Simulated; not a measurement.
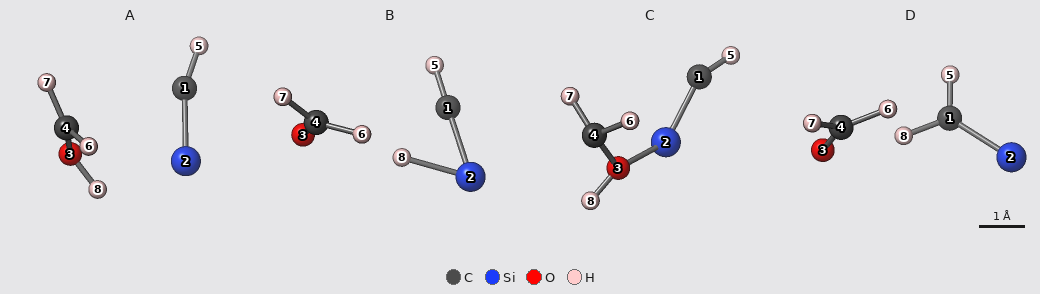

4 geometries from one relaxation of C2H4OSi, in shuffled order. Style: ball-and-stick. Shown from a free direction.



These are results of RKS PBE-D4/def2-SVP, not measurements. Settings: force threshold 0.03 eV/Å; at most 250 steps.

> Order the frames from highest to lowest energy.

C, A, B, D. They are steps 0, 9, 18, 41, at +466.6 kJ/mol, +262.0 kJ/mol, +123.1 kJ/mol relative to the last. The energy falls by 466.6 kJ/mol in 34 accepted moves (41 points after the start). The largest force component goes from 5.7 to 0.027 eV/Å. The line search rejected the trial steps at points 22, 26, 30, 34, 36, 37, 40 of the run, counted from 0. H8 moves most after the best rigid fit: 2.29 Å. Largest moves by element: H 2.29 Å, Si 1.97 Å, O 1.32 Å, C 0.96 Å. Near-neighbour distances that change, for instance: C1–H8 3.944 → 1.114 Å, Si2–O3 1.620 → 4.342 Å, Si2–C4 2.702 → 4.358 Å, O3–H8 0.970 → 2.280 Å. New bonds form, among them: C1–H8 (3.94 → 1.11 Å). Bonds break, among them: O3–H8 (0.97 → 2.28 Å), Si2–O3 (1.62 → 4.34 Å). Bond angles that change, for instance: Si2–C1–H5 139.1° → 125.9°, O3–C4–H6 110.5° → 122.0°, H6–C4–H7 109.2° → 116.0°. The run took 44 s on 2 threads of Intel Xeon 6975P-C, on a shared host.
